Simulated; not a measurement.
# CO on V(110): change of the work function

How does CO on the hollow site change the work function of V(110) as the layer fills?

Program: an electronic-structure code. Level of theory: plane-wave DFT, PBE, built-in PAW, in the first sound run; inputs show where later runs differ. Results are calculated unless marked as measured.

**1. The structure**

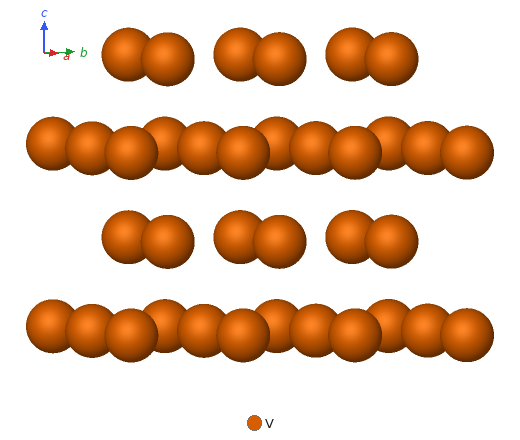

Start, viewed from the side, with the c axis up; vanadium orange. 2×3×1 cells are drawn. Some periodic images of atoms are drawn too.

The cell holds 4 atoms: 4 V. Its edges and angles: a = 2.615 Å, b = 2.615 Å, c = 24.406 Å, α = 90.0°, β = 90.0°, γ = 70.5°. Vacuum lies along c.

**2. The clean slab**

The bare slab comes first, as the zero from which every change is counted. The two lowest layers are held at bulk places and the upper ones relax. The dipole correction removes the false field that a one-sided slab makes across the periodic vacuum, so each face gets a flat vacuum level of its own.

Contents of input.yaml:

```yaml
crystal:
  lattice:
    - [2.1354624792, -1.51, 0.0]
    - [2.1354624792, 1.51, 0.0]
    - [0.0, 0.0, 24.4063874376]
  atoms:
    - { symbol: V, position: [0.0, 0.0, 0.368755926] }
    - { symbol: V, position: [0.5, 0.5, 0.4562519753] }
    - { symbol: V, position: [0.0, 0.0, 0.5437480247] }
    - { symbol: V, position: [0.5, 0.5, 0.631244074] }
kpoints:
  mp_grid: { grid: [12, 12, 1] }
hamiltonian:
  xc: pbe
scf:
  occupations: { method: fermi_dirac, width: 0.1 }
  convergence: { dr2_threshold: 1.0e-08 }
efield:
  axis: 3
  dipole_correction: true
  ramp_position: 0.97
  ramp_width: 0.06
relax:
  f_tol: 0.02
  max_steps: 60
  constraints: [{ sites: [0, 1] }]
output:
  write_potential: true
  write_density: true
  volumetric_format: npy
```

The run is started by

```sh
dft run input.yaml --threads 8 --pin off --max-ram 12288MiB --backend cpu --events-out ev --progress --plain --runs-dir out
```

Numbers of over 12 decimals in the logs are rounded to 6 here.

The program printed:

```text
Engine: dft, x86_64-unknown-linux-gnu
Pseudopotentials: kind: paw
Pseudopotential: V, paw, valence charge 13, recommended cutoff 420 eV (normal), V.paw
Functional definition: PBE
  parameter kappa = 0.804
  parameter beta = 0.066725
  exchange = pbe_x(kappa = kappa, mu = beta*pi^2/3)
  correlation = pbe_c(beta = beta)
Crystal: 4 atoms, lattice volume = 157.399 Å³
Basis set: ecut = 420 eV, 3051 PW (Γ), exchange–correlation on 36×36×360 points (8 copies of the dense FFT grid, shifted against one another)
Bands: 32, of which v1, the nominal top of the filled ones, is band 26 counted from 1 (25 counted from 0)
Symmetry: 4 space group operations
k-points: 43 of 144
Non-local potential: V, projectors of the file, l = 0: 3, l = 1: 2, l = 2: 3, l = 3: 1
PAW form: soft (Blöchl's): semilocal exchange-correlation on the pseudo side does not see the compensation charge
PAW one-centre angular grid: V, 590 points (default); XC on 64 Gauss nodes
Initial density: superposition of atomic densities (neutral atoms: chi_scale 0, normalization atom), corrected by the library's trained network
Initial wavefunctions: pseudopotential atomic-orbital guess
Functional: x = pbe(κ = 0.804, μ = 0.219515), c = pbe(β = 0.066725)
SCF iter   1: F=—  HF=-11647.722970 eV  |F-HF|=—  |Δ(HF+E_count)|=         —  Δρ=5.17e-3  dr2=2.39e-1  ethr=1.77e-3  p=0.000 e·Å  D=2.37e-13 V/Å  ΔV_dip=-0.00 eV  dr2_dipole=4.30e-7  V_vac-E_F(+/−)=4.79/4.79 eV  ⟨swp⟩=7.5  Hψ=6163  notcnv=0
efield: sawtooth ramp at fractional position 0.9700 (set: `efield.ramp_position`, or a place that a band, a saddle search or an elastic batch's reference lends), width 0.0600; the density the first Hamiltonian is built on has a dipole p = 0.000 e·Å; the dipole correction subtracts the counter field D = 2.37e-13 V/Å, which shifts the + side's vacuum level by -0.00 eV against the − side's; the planar-averaged density in the ramp window peaks in size at 3.1e-5 e/Å³
preconditioner: auto → LDOS  [metal: Δε(μ)=0.005 eV  Ē_g=2.720 eV  σ=0.100 eV  W_gap=0.01  n_scr=16 (ndim 8)  ℏωp=13.2 eV  f_vac=0.577  D(μ)=7.21/eV (n_scr^D=66)  β→1.0]
SCF iter   2: F=—  HF=-11647.718349 eV  |F-HF|=—  |Δ(HF+E_count)|=   4.62e-3  Δρ=4.09e-3  dr2=4.12e-2  ethr=4.60e-4  p=0.000 e·Å  D=8.67e-6 V/Å  ΔV_dip=-0.00 eV  dr2_dipole=3.24e-7  V_vac-E_F(+/−)=4.73/4.73 eV  ⟨swp⟩=2.2  Hψ=2346  notcnv=0
SCF iter   3: F=—  HF=-11647.712176 eV  |F-HF|=—  |Δ(HF+E_count)|=   6.17e-3  Δρ=1.63e-3  dr2=5.49e-3  ethr=7.93e-5  p=-0.000 e·Å  D=-5.94e-5 V/Å  ΔV_dip=0.00 eV  dr2_dipole=2.00e-7  V_vac-E_F(+/−)=4.78/4.78 eV  ⟨swp⟩=2.9  Hψ=2799  notcnv=0
SCF iter   4: F=—  HF=-11647.711411 eV  |F-HF|=—  |Δ(HF+E_count)|=   7.65e-4  Δρ=2.50e-4  dr2=1.30e-4  ethr=1.06e-5  p=-0.000 e·Å  D=-5.15e-6 V/Å  ΔV_dip=0.00 eV  dr2_dipole=2.10e-7  V_vac-E_F(+/−)=4.77/4.77 eV  ⟨swp⟩=2.2  Hψ=1913  notcnv=0
SCF iter   5: F=—  HF=-11647.711528 eV  |F-HF|=—  |Δ(HF+E_count)|=   1.17e-4  Δρ=1.30e-4  dr2=3.74e-5  ethr=2.49e-7  p=-0.000 e·Å  D=-1.68e-5 V/Å  ΔV_dip=0.00 eV  dr2_dipole=3.95e-7  V_vac-E_F(+/−)=4.78/4.78 eV  ⟨swp⟩=3.3  Hψ=2770  notcnv=0
SCF iter   6: F=—  HF=-11647.711473 eV  |F-HF|=—  |Δ(HF+E_count)|=   5.50e-5  Δρ=5.82e-5  dr2=6.46e-6  ethr=7.20e-8  p=0.000 e·Å  D=1.78e-6 V/Å  ΔV_dip=-0.00 eV  dr2_dipole=5.23e-8  V_vac-E_F(+/−)=4.78/4.78 eV  ⟨swp⟩=2.0  Hψ=2040  notcnv=0
SCF iter   7: F=—  HF=-11647.711475 eV  |F-HF|=—  |Δ(HF+E_count)|=   1.78e-6  Δρ=1.38e-5  dr2=1.24e-6  ethr=1.24e-8  p=0.000 e·Å  D=3.04e-7 V/Å  ΔV_dip=-0.00 eV  dr2_dipole=8.74e-11  V_vac-E_F(+/−)=4.78/4.78 eV  ⟨swp⟩=2.3  Hψ=2051  notcnv=0
SCF iter   8: F=—  HF=-11647.711475 eV  |F-HF|=—  |Δ(HF+E_count)|=   2.24e-7  Δρ=8.87e-6  dr2=3.95e-7  ethr=2.38e-9  p=0.000 e·Å  D=1.66e-7 V/Å  ΔV_dip=-0.00 eV  dr2_dipole=6.56e-11  V_vac-E_F(+/−)=4.78/4.78 eV  ⟨swp⟩=2.1  Hψ=1782  notcnv=0
SCF iter   9: F=—  HF=-11647.711475 eV  |F-HF|=—  |Δ(HF+E_count)|=   6.78e-8  Δρ=2.33e-6  dr2=1.39e-8  ethr=7.59e-10  p=0.000 e·Å  D=7.59e-7 V/Å  ΔV_dip=-0.00 eV  dr2_dipole=5.60e-10  V_vac-E_F(+/−)=4.79/4.79 eV  ⟨swp⟩=1.9  Hψ=1604  notcnv=0
SCF iter  10: F=-11647.711475 eV  HF=-11647.711475 eV  |F-HF|=5.11e-9  |Δ(HF+E_count)|=   1.54e-8  Δρ=1.10e-6  dr2=2.55e-9  ethr=1.92e-11  p=-0.000 e·Å  D=-1.05e-7 V/Å  ΔV_dip=0.00 eV  dr2_dipole=2.92e-10  V_vac-E_F(+/−)=4.79/4.79 eV  ⟨swp⟩=10.0  Hψ=9045  notcnv=0
SCF 1 converged in 10 iterations: F = -11647.711475 eV  dr2 = 2.55e-9
  greatest PAW one-centre occupation: 1.000 electrons in one spin orbital (limit 2), on the V atom at site 2 (counted from 0), in its partial waves of l = 0
relax step   1: F+E_penalty+E_count = -11647.71147510 eV  Δ(F+E_penalty+E_count) = +0.000e0 eV  max|allowed force component| = 5.561e-1 eV/Å  Δτ_max = 0.0000 Å  (10 SCF iters, accepted)
Initial density: handed on by an earlier stage of this run
Initial wavefunctions: those handed on with the density
SCF iter   1: F=—  HF=-11647.873456 eV  |F-HF|=—  |Δ(HF+E_count)|=         —  Δρ=1.96e-2  dr2=4.06e0  ethr=3.10e-3  p=-0.000 e·Å  D=-1.35e-6 V/Å  ΔV_dip=0.00 eV  dr2_dipole=4.19e-1  V_vac-E_F(+/−)=4.81/4.81 eV  ⟨swp⟩=4.3  Hψ=3721  notcnv=0
efield: sawtooth ramp at fractional position 0.9700 (set: `efield.ramp_position`, or a place that a band, a saddle search or an elastic batch's reference lends), width 0.0600; the density the first Hamiltonian is built on has a dipole p = -0.000 e·Å; the dipole correction subtracts the counter field D = -1.35e-6 V/Å, which shifts the + side's vacuum level by +0.00 eV against the − side's; the planar-averaged density in the ramp window peaks in size at 5.7e-6 e/Å³
preconditioner: auto → LDOS  [metal: Δε(μ)=0.029 eV  Ē_g=2.817 eV  σ=0.100 eV  W_gap=0.07  n_scr=16 (ndim 8)  ℏωp=13.2 eV  f_vac=0.582  D(μ)=6.72/eV (n_scr^D=56)  β→1.0]
SCF iter   2: F=—  HF=-11647.786449 eV  |F-HF|=—  |Δ(HF+E_count)|=   8.70e-2  Δρ=7.00e-3  dr2=4.05e-1  ethr=3.10e-3  p=0.010 e·Å  D=1.11e-2 V/Å  ΔV_dip=-0.27 eV  dr2_dipole=5.04e-3  V_vac-E_F(+/−)=4.49/4.76 eV  ⟨swp⟩=2.0  Hψ=2039  notcnv=0
SCF iter   3: F=—  HF=-11647.765178 eV  |F-HF|=—  |Δ(HF+E_count)|=   2.13e-2  Δρ=2.20e-3  dr2=3.83e-2  ethr=7.78e-4  p=0.002 e·Å  D=2.51e-3 V/Å  ΔV_dip=-0.06 eV  dr2_dipole=4.66e-3  V_vac-E_F(+/−)=4.73/4.80 eV  ⟨swp⟩=2.2  Hψ=2069  notcnv=0
SCF iter   4: F=—  HF=-11647.760734 eV  |F-HF|=—  |Δ(HF+E_count)|=   4.44e-3  Δρ=8.00e-4  dr2=1.87e-3  ethr=7.36e-5  p=0.003 e·Å  D=3.95e-3 V/Å  ΔV_dip=-0.10 eV  dr2_dipole=2.94e-5  V_vac-E_F(+/−)=4.70/4.79 eV  ⟨swp⟩=3.2  Hψ=2665  notcnv=0
[...]
SCF iter   4: F=—  HF=-11647.767053 eV  |F-HF|=—  |Δ(HF+E_count)|=   8.26e-4  Δρ=2.58e-4  dr2=2.11e-4  ethr=9.11e-6  p=0.004 e·Å  D=4.48e-3 V/Å  ΔV_dip=-0.11 eV  dr2_dipole=1.99e-5  V_vac-E_F(+/−)=4.68/4.79 eV  ⟨swp⟩=3.2  Hψ=2446  notcnv=0
SCF iter   5: F=—  HF=-11647.767076 eV  |F-HF|=—  |Δ(HF+E_count)|=   2.28e-5  Δρ=9.68e-5  dr2=1.92e-5  ethr=4.06e-7  p=0.004 e·Å  D=4.36e-3 V/Å  ΔV_dip=-0.11 eV  dr2_dipole=1.54e-7  V_vac-E_F(+/−)=4.69/4.79 eV  ⟨swp⟩=2.5  Hψ=2200  notcnv=0
SCF iter   6: F=—  HF=-11647.767035 eV  |F-HF|=—  |Δ(HF+E_count)|=   4.02e-5  Δρ=3.08e-5  dr2=3.00e-6  ethr=3.70e-8  p=0.004 e·Å  D=4.23e-3 V/Å  ΔV_dip=-0.10 eV  dr2_dipole=1.13e-7  V_vac-E_F(+/−)=4.69/4.79 eV  ⟨swp⟩=2.2  Hψ=1907  notcnv=0
SCF iter   7: F=—  HF=-11647.767039 eV  |F-HF|=—  |Δ(HF+E_count)|=   4.11e-6  Δρ=1.92e-5  dr2=1.16e-6  ethr=5.76e-9  p=0.004 e·Å  D=4.17e-3 V/Å  ΔV_dip=-0.10 eV  dr2_dipole=7.85e-8  V_vac-E_F(+/−)=4.69/4.79 eV  ⟨swp⟩=2.0  Hψ=1803  notcnv=0
SCF iter   8: F=—  HF=-11647.767040 eV  |F-HF|=—  |Δ(HF+E_count)|=   2.45e-7  Δρ=7.92e-6  dr2=2.21e-7  ethr=2.23e-9  p=0.004 e·Å  D=4.13e-3 V/Å  ΔV_dip=-0.10 eV  dr2_dipole=2.38e-9  V_vac-E_F(+/−)=4.69/4.79 eV  ⟨swp⟩=2.1  Hψ=1693  notcnv=0
SCF iter   9: F=—  HF=-11647.767040 eV  |F-HF|=—  |Δ(HF+E_count)|=   3.34e-8  Δρ=1.71e-6  dr2=1.69e-8  ethr=4.26e-10  p=0.004 e·Å  D=4.10e-3 V/Å  ΔV_dip=-0.10 eV  dr2_dipole=1.31e-10  V_vac-E_F(+/−)=4.69/4.79 eV  ⟨swp⟩=2.0  Hψ=1755  notcnv=0
SCF iter  10: F=-11647.767040 eV  HF=-11647.767040 eV  |F-HF|=8.88e-10  |Δ(HF+E_count)|=   4.93e-9  Δρ=6.76e-7  dr2=1.47e-9  ethr=1.92e-11  p=0.004 e·Å  D=4.10e-3 V/Å  ΔV_dip=-0.10 eV  dr2_dipole=4.72e-11  V_vac-E_F(+/−)=4.69/4.79 eV  ⟨swp⟩=9.3  Hψ=8757  notcnv=0
SCF 3 converged in 10 iterations: F = -11647.767040 eV  dr2 = 1.47e-9
relax step   3: F+E_penalty+E_count = -11647.76703978 eV  Δ(F+E_penalty+E_count) = -6.393e-3 eV  max|allowed force component| = 2.959e-2 eV/Å  Δτ_max = 0.0581 Å  (10 SCF iters, accepted)
SCF iter   1: F=—  HF=-11647.767548 eV  |F-HF|=—  |Δ(HF+E_count)|=         —  Δρ=1.11e-3  dr2=1.07e-2  ethr=1.41e-4  p=0.004 e·Å  D=4.10e-3 V/Å  ΔV_dip=-0.10 eV  dr2_dipole=4.82e-4  V_vac-E_F(+/−)=4.69/4.79 eV  ⟨swp⟩=1.7  Hψ=2168  notcnv=0
efield: sawtooth ramp at fractional position 0.9700 (set: `efield.ramp_position`, or a place that a band, a saddle search or an elastic batch's reference lends), width 0.0600; the density the first Hamiltonian is built on has a dipole p = 0.004 e·Å; the dipole correction subtracts the counter field D = 4.10e-3 V/Å, which shifts the + side's vacuum level by -0.10 eV against the − side's; the planar-averaged density in the ramp window peaks in size at 3.9e-6 e/Å³
preconditioner: auto → LDOS  [metal: Δε(μ)=0.005 eV  Ē_g=2.795 eV  σ=0.100 eV  W_gap=0.01  n_scr=16 (ndim 8)  ℏωp=13.2 eV  f_vac=0.583  D(μ)=6.99/eV (n_scr^D=58)  β→1.0]
SCF iter   2: F=—  HF=-11647.767272 eV  |F-HF|=—  |Δ(HF+E_count)|=   2.75e-4  Δρ=3.83e-4  dr2=9.27e-4  ethr=2.05e-5  p=0.003 e·Å  D=3.42e-3 V/Å  ΔV_dip=-0.08 eV  dr2_dipole=7.77e-6  V_vac-E_F(+/−)=4.71/4.80 eV  ⟨swp⟩=1.0  Hψ=1720  notcnv=0
SCF iter   3: F=—  HF=-11647.767213 eV  |F-HF|=—  |Δ(HF+E_count)|=   5.91e-5  Δρ=1.32e-4  dr2=1.17e-4  ethr=1.78e-6  p=0.003 e·Å  D=3.93e-3 V/Å  ΔV_dip=-0.10 eV  dr2_dipole=7.01e-6  V_vac-E_F(+/−)=4.70/4.79 eV  ⟨swp⟩=2.9  Hψ=2496  notcnv=0
SCF iter   4: F=—  HF=-11647.767202 eV  |F-HF|=—  |Δ(HF+E_count)|=   1.08e-5  Δρ=3.63e-5  dr2=6.64e-6  ethr=2.25e-7  p=0.003 e·Å  D=3.85e-3 V/Å  ΔV_dip=-0.09 eV  dr2_dipole=7.99e-7  V_vac-E_F(+/−)=4.70/4.79 eV  ⟨swp⟩=2.3  Hψ=2013  notcnv=0
SCF iter   5: F=—  HF=-11647.767140 eV  |F-HF|=—  |Δ(HF+E_count)|=   6.24e-5  Δρ=1.10e-5  dr2=3.81e-7  ethr=1.28e-8  p=0.003 e·Å  D=3.86e-3 V/Å  ΔV_dip=-0.09 eV  dr2_dipole=4.11e-8  V_vac-E_F(+/−)=4.70/4.79 eV  ⟨swp⟩=2.1  Hψ=1808  notcnv=0
SCF iter   6: F=—  HF=-11647.767140 eV  |F-HF|=—  |Δ(HF+E_count)|=   3.87e-7  Δρ=3.24e-6  dr2=2.95e-8  ethr=7.32e-10  p=0.003 e·Å  D=3.88e-3 V/Å  ΔV_dip=-0.09 eV  dr2_dipole=1.06e-11  V_vac-E_F(+/−)=4.70/4.79 eV  ⟨swp⟩=2.2  Hψ=1821  notcnv=0
SCF iter   7: F=-11647.767140 eV  HF=-11647.767140 eV  |F-HF|=2.65e-9  |Δ(HF+E_count)|=   2.19e-8  Δρ=1.91e-6  dr2=9.54e-9  ethr=1.92e-11  p=0.003 e·Å  D=3.89e-3 V/Å  ΔV_dip=-0.09 eV  dr2_dipole=3.54e-10  V_vac-E_F(+/−)=4.70/4.79 eV  ⟨swp⟩=9.7  Hψ=8974  notcnv=0
SCF 4 converged in 7 iterations: F = -11647.767140 eV  dr2 = 9.54e-9
relax step   4: F+E_penalty+E_count = -11647.76714041 eV  Δ(F+E_penalty+E_count) = -1.006e-4 eV  max|allowed force component| = 5.377e-4 eV/Å  Δτ_max = 0.0078 Å  (7 SCF iters, accepted)
NSCF: frozen V_eff on 43 k-points
the band table was solved once a step of the walk had ended and its energy, with any forces and stress, was formed, with the checks that follow a solve (7188 applications of the Hamiltonian). They found nothing against the state; the energy, forces and stress were not computed again (output.eigenvalues in the input reference)
WARN: The input density's exchange-correlation potential varies sharply where the density is thin. Do not read a vacuum level from v_tot or v_xc, or from such a field of the output density. On a cell that repeats whose density bears no net charge and no dipole along the vacuum's axis use v_es (v_loc + v_h of the components); under efield.dipole_correction with no amplitude use v_es + v_field, which holds any external [...]
SCF converged after 7 iterations
Free energy (F): -11647.767140 eV
Harris-Foulkes:  -11647.767140 eV  (|F-HF|=2.65e-9)
Internal energy: -11647.538836 eV  (E = F + TS)
E sigma→0 (E₀):  -11647.652988 eV
Entropy (-TS):   -0.228304 eV (-57.076 meV/atom)
Fermi energy:    2.732027 eV
Dipole field:    D = 0.003862 V/Å  (p = 0.003359 e·Å, saw-weighted, corrected)
Work function:   Φ+ = 4.6991 eV   Φ− = 4.7933 eV
Levels:          The Fermi level and band energies are counted from a zero that moves with the ramp; work functions are not
--- Per-component energies (eV) ---
  E_band       = -1299.172342
  E_kinetic    = 1340.922270
  E_local      = -72367.313228  (includes V_loc(G=0)·N_el)
  E_nonlocal   = -179.140968
  E_hartree    = 35678.237710
  E_xc         = -518.672982
  E_vxc        = -657.245186  (∫ρ·V_xc dr)
  E_paw        = -4452.040346  (= ΣΔE_a)
  E_vpaw       = -792.878697  (= ΣTr[D̂ρ^β])
  E_aug_tail   = 0.001056  (compensation charges beyond the density's cutoff)
  E_efield     = 0.000006  (sawtooth field / dipole correction)
  E_vefield    = 0.012272  (∫n·V_field dr)
  E_ewald      = 28850.467647
  E_smearing   = -0.228304  (= −TS)
  E_closure    = 0.000000  (closes the sum)
  Σ components = -11647.767140   (vs F -11647.767140, Δ=0.00e0)
--- Forces (eV/Å), atoms counted from 1 ---
  atom   1  V      0.00000000     0.00000000     0.56659750
  atom   2  V     -0.00000000     0.00000000    -0.56615666
  atom   3  V     -0.00000000     0.00000000    -0.00053767
  atom   4  V      0.00000000     0.00000000     0.00014196
  max |Σ_I F_I| component: 4.51e-5 eV/Å
--- Band table (eV; the first three rows and the last of 43) ---
  k-point 0: bands = [... 22 lower, 2.3073, 2.4877, 2.5236, 3.0056, 3.0062, 3.1422, 3.2161, 4.0113, ... 2 higher]
  k-point 1: bands = [... 22 lower, 2.2552, 2.4617, 2.5296, 2.8708, 2.9855, 3.1411, 3.2520, 3.7202, ... 2 higher]
  k-point 2: bands = [... 22 lower, 2.1404, 2.3394, 2.4936, 2.5538, 2.7271, 3.0432, 3.4687, 3.5554, ... 2 higher]
  k-point 42: bands = [... 22 lower, 1.7050, 2.0457, 2.7250, 3.9432, 4.2407, 4.3045, 4.6264, 4.9361, ... 2 higher]
--- Relaxed structure (4 steps of the walk, 4 accepted, 0 SCFs on fresh bases) ---
  F+E_penalty+E_count = -11647.76714041 eV   max|allowed force component| = 5.377e-4 eV/Å
  atoms:
    - { symbol: V, position: [0.0, 0.0, 0.368756] }
    - { symbol: V, position: [0.500000, 0.500000, 0.4562519753] }
    - { symbol: V, position: [-1.5947380783840979e-18, -1.5947380783840979e-18, 0.542072] }
    - { symbol: V, position: [0.500000, 0.500000, 0.622915] }
```

Elapsed: 16 s, on 8 threads of Intel Xeon Platinum 8259CL at 2.50GHz (Skylake/Cascade Lake), shared host; peak memory 0.69 GiB; 1.9 min of CPU time.

This run has no spin polarisation, although V can carry a moment.

Step by step:

```tsv
step	energy less that of the first step (eV)	largest force component (eV/Å)
1	0.0000	0.5561
2	-0.0492	0.2232
3	-0.0556	0.0296
4	-0.0557	0.0005
```

Forces are held to the 4 operations that the run works with; a distortion that breaks them can't arise in this run.

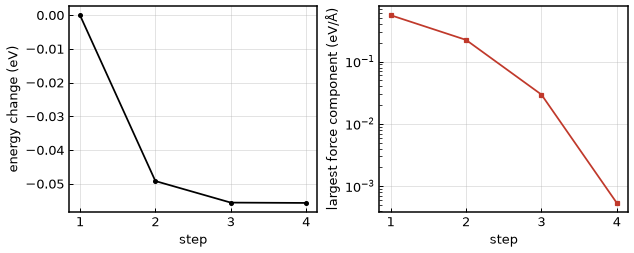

Energy and largest force along the relaxation.

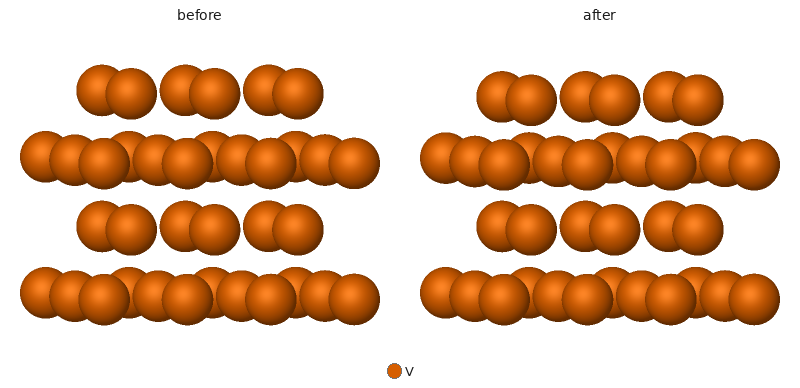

Before and after, at one scale.

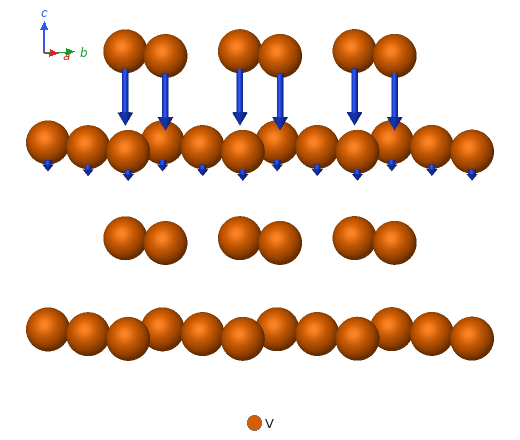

Displacements in the relaxation, exaggerated; the longest in the cell stands for 0.20 Å. 2×3×1 cells are drawn. Some periodic images of atoms are drawn too.

The atoms that moved most (Å):

```tsv
atom	dx	dy	dz	length
V4	0.000	0.000	-0.203	0.203
V3	0.000	0.000	-0.041	0.041
```

The relaxed structure:

```xyz
4
Lattice="2.1355 -1.5100 0.0000 2.1355 1.5100 0.0000 0.0000 0.0000 24.4064" Properties=species:S:1:pos:R:3
V     0.0000    0.0000    9.0000
V     2.1355    0.0000   11.1355
V     0.0000    0.0000   13.2300
V     2.1355    0.0000   15.2031
```

This step gave:

```
energy at zero smearing        : -11647.6530 eV
work function, upper face      : 4.699 eV
work function, lower face      : 4.793 eV
dipole along the normal        : 0.003359 e·Å
step between the vacuum levels : -0.09425 eV
```

Running mean over 2.135 Å of the planar mean; the ramp of the sawtooth is left out. Table of electron's electrostatic potential energy less the Fermi level by z:

```tsv
z (Å)	electron's electrostatic potential energy less the Fermi level (eV)
3	4.79
4	4.79
5	4.78
6	4.66
7	3.50
8	-3.01
9	-7.87
10	-7.76
11	-7.74
12	-8.01
13	-7.90
14	-8.88
15	-8.41
16	-4.63
17	2.67
18	4.48
19	4.68
20	4.70
21	4.70
```

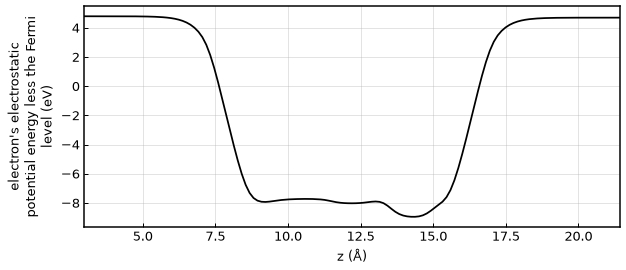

Electron's electrostatic potential energy less the Fermi level against z.

The relaxation took 4 steps and lowered the energy by 0.056 eV; the largest force on the free atoms ends at 5.4e-4 eV/Å.

The work function of the upper face is 4.70 eV.

(Part 1 of 6 ends here.)

[Logs are printed without paths, hosts, clocks, repeated set-up lines and the standing remarks that a program may print on its own settings, such as how far it seeks lower states.]

[Hosts, paths, dates, database ids (printed as entryN), source tags and the programs' standing remarks are cut or masked in the printed files.]

[Maps of the electrostatic potential energy from the program leave out the sawtooth potential of an applied field or a dipole correction, so their vacuum need not be flat; planar profiles and work functions include it.]
